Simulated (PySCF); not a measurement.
C₁₁H₁₄FN

Input file:

```
{"job": {"kind": "nmr", "xc": "PBE0", "basis": "pcSseg-1"}, "charge": 0, "multiplicity": 1}
N     -2.498862    -0.139363    -2.485006
C     -1.689494     0.036558    -1.674885
C     -0.673684     0.268411    -0.649609
C     -1.019881     1.560827     0.120323
C     -1.865366     1.066293     1.291609
C     -1.143143    -0.204689     1.741818
C     -0.718028    -0.876328     0.434439
C      0.665236    -1.524593     0.271951
F      0.706442    -2.780531     0.810423
C      1.788953    -0.625355     0.785266
C      1.843645     0.484832    -0.288140
C      0.741471     0.082972    -1.281031
C      0.862096    -1.444953    -1.246577
H     -1.526354     2.303774    -0.511410
H     -0.097127     2.024880     0.498833
H     -1.972260     1.815159     2.090872
H     -2.880734     0.819356     0.938005
H     -0.265887     0.067577     2.349735
H     -1.768220    -0.861261     2.362885
H     -1.453971    -1.642318     0.148505
H      2.715629    -1.216426     0.820422
H      1.607449    -0.249627     1.801490
H      1.716918     1.495793     0.121844
H      2.810781     0.482694    -0.811720
H      0.833713     0.560198    -2.265531
H      1.847132    -1.815936    -1.566914
H      0.074947    -1.969183    -1.808467
```

Command:

```sh
OMP_NUM_THREADS=2 python probes_run.py task.json out
```

Geometry: PBE0-D3(BJ)/def2-SVP.

All numbers below come from PySCF, PBE0/pcSseg-1, SCF density, gas phase, non-relativistic.

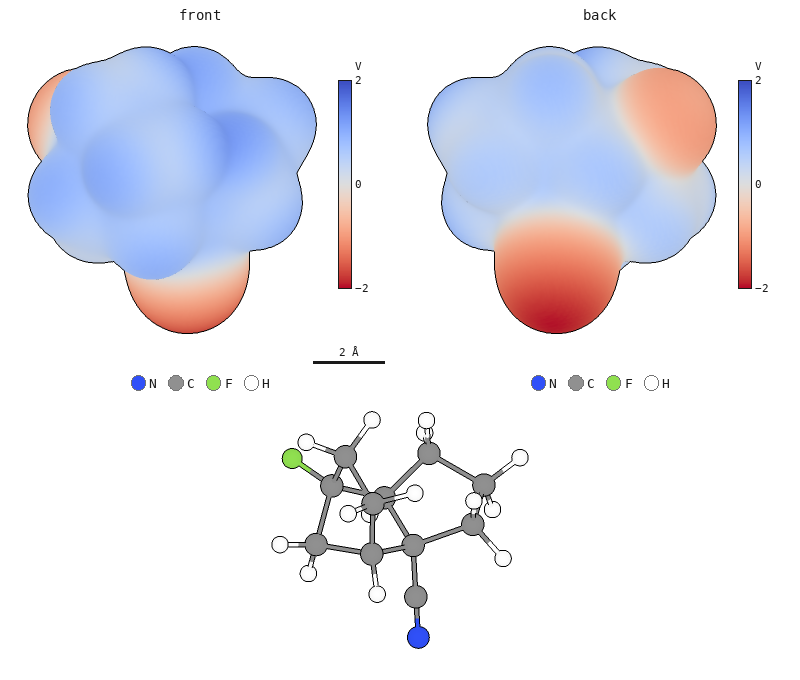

Figure 1. The molecular electrostatic potential painted on the density surface at 0.002 e/bohr³, seen from the front and from behind; the colour scale runs from red (negative) to blue (positive). The bare structure is drawn below in the same view.

> Describe the electrostatic potential map.

The most negative region (about −1.9 V, or −44 kcal/mol for a unit charge) lies over N1, the most positive (about +1.2 V, or +28 kcal/mol for a unit charge) over H15 and H23. N1 is a likely acceptor of a hydrogen bond.

> How polar is the molecule by this calculation?

Its dipole moment is 4.27 D.

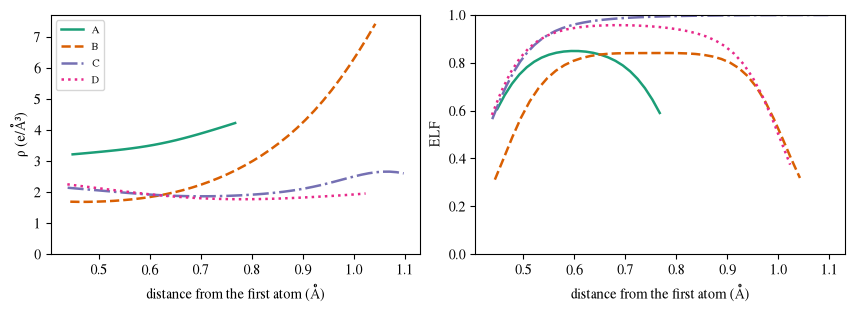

Figure 2. Electron density and electron localisation function along straight lines between neighbouring atoms. The curves leave out the atomic cores.

> Which curve belongs to which contact (C–C, C–F, C–H and C–N)? The first atom named is at distance zero.

Curve A: C–N (1.16 Å): ρ at the midpoint is about 3.4 e/Å³; the ELF peaks at about 0.85 between the atoms (a multiple bond). Curve B: C–F (1.37 Å): ρ is about 2.1 e/Å³ halfway, with its minimum of 1.7 e/Å³ about 0.5 Å from C; the ELF peaks at about 0.85 between the atoms (a polar covalent bond). Curve C: C–H (1.10 Å): ρ is about 2 e/Å³ halfway; the ELF climbs to about 1 towards the hydrogen, as it does in any bond to H; an ordinary covalent bond to hydrogen. Curve D: C–C (1.46 Å): the density is about 1.8 e/Å³ at the midpoint; the ELF peaks at about 0.95 between the atoms; a covalent bond.

Timing: the PBE0/pcSseg-1 NMR shielding run behind this (27 atoms in its input) took 73 s on 2 threads of Intel Xeon Platinum 8488C, with a peak memory of 2.1 GiB. The host was shared with other jobs, which can slow a run.
